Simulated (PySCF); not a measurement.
## Electronic structure of C7H6F (SMILES FCc1cc[c]cc1) (doublet) in real space

```xyz
14

F    -2.7066    0.3424    0.5964
C    -1.8924   -0.5441   -0.0590
C    -0.4457   -0.1266   -0.0147
C    -0.0560    1.0344    0.6347
C     1.2890    1.4005    0.6644
C     2.1750    0.5791    0.0366
C     1.8442   -0.5725   -0.6165
C     0.5002   -0.9310   -0.6399
H    -2.2548   -0.5977   -1.0932
H    -2.0350   -1.5181    0.4252
H    -0.7918    1.6578    1.1201
H     1.5953    2.3033    1.1695
H     2.5838   -1.1923   -1.0996
H     0.1940   -1.8358   -1.1462
```

Geometry: GFN2-xTB.

Method: UKS B3LYP, pcH-1 on C F H, non-relativistic, mean-field spin-orbit, GIAO in PySCF 2.14.0, density-fitted response routines.

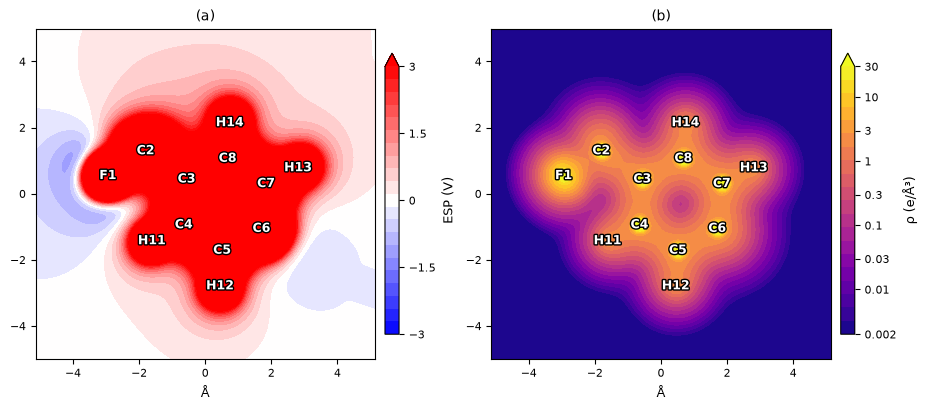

Figure 1. (a) electrostatic potential; (b) total electron density on the plane of atoms C3, C4 and H11.

Question: What do the fields say about this system?

Answer:
- Atoms in the plane: F, C and H.
- C–C (1.36 Å): ρ is about 2.2 e/Å³ halfway.
- C–F (1.37 Å): ρ is about 2.1 e/Å³ halfway, with its minimum of 1.7 e/Å³ about 0.5 Å from C.
- C–H (1.08 Å): ρ is about 2.1 e/Å³ halfway.
- C–C (1.51 Å): ρ is about 1.7 e/Å³ halfway.
- In this plane, outside the dense part of the molecule, the potential is most negative (−1.1 V) near F1.

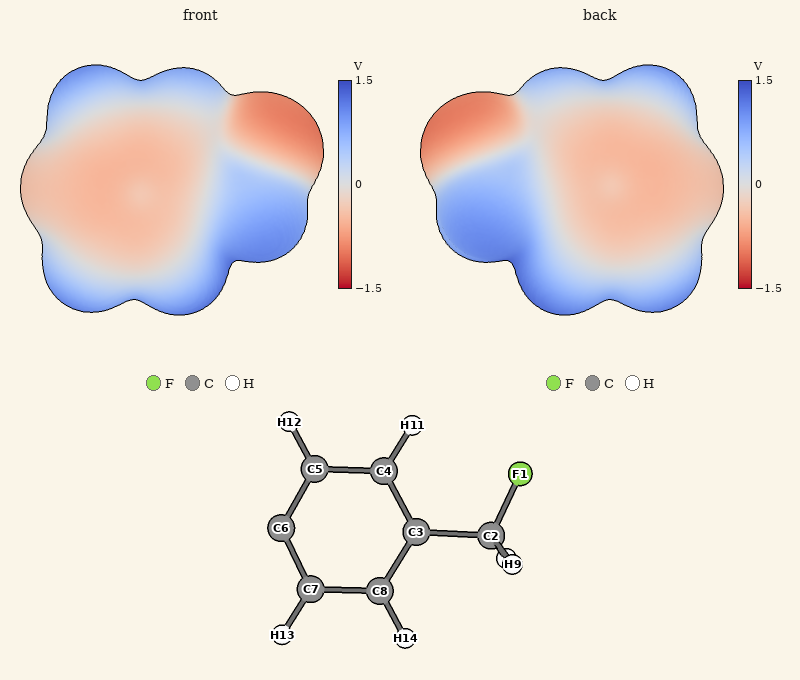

Figure 2. The molecular electrostatic potential painted on the density surface at 0.002 e/bohr³, seen from the front and from behind; the colour scale runs from red (negative) to blue (positive). The bare structure is drawn below in the same view.

Question: Where is the surface potential most negative and most positive?

Answer: The most negative region (about −0.9 V) lies over F1, the most positive (about +1.2 V) over C2 and H14.

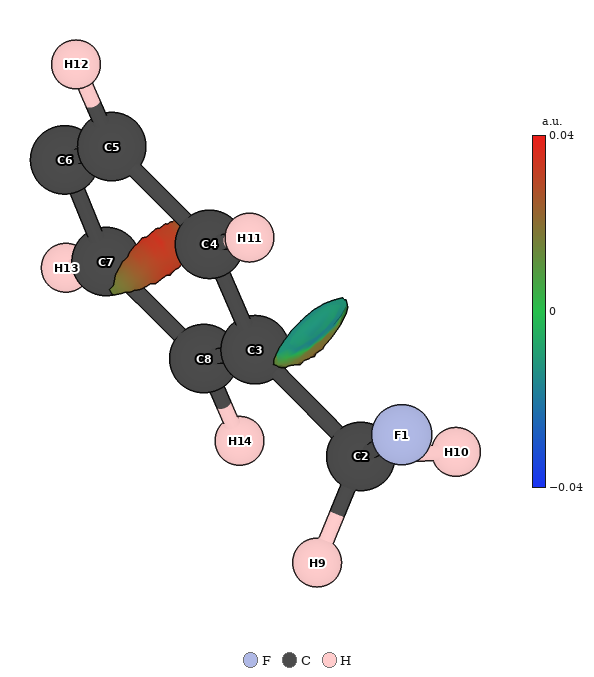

Figure 3. Non-covalent interaction (NCI) plot: the surface where the reduced density gradient is 0.6, for densities under 0.05 a.u., coloured by sign(λ₂)ρ; seen at an oblique angle.

Question: What holds or crowds the atoms apart from the covalent bonds?

Answer: Between F1 and C2 on one side and C4 and H11 on the other: a weak contact, attractive (blue-green) on one side and crowded (olive to red) on the other; inside the ring or cage of C3, C4, C5, C6, C7 and C8: steric crowding (red).

Timing: the PySCF run behind this (14 atoms in its input) took 64 s of wall time on one thread of Arm Neoverse V1, with a peak memory of 0.96 GiB. The host was shared, so the time is rough.
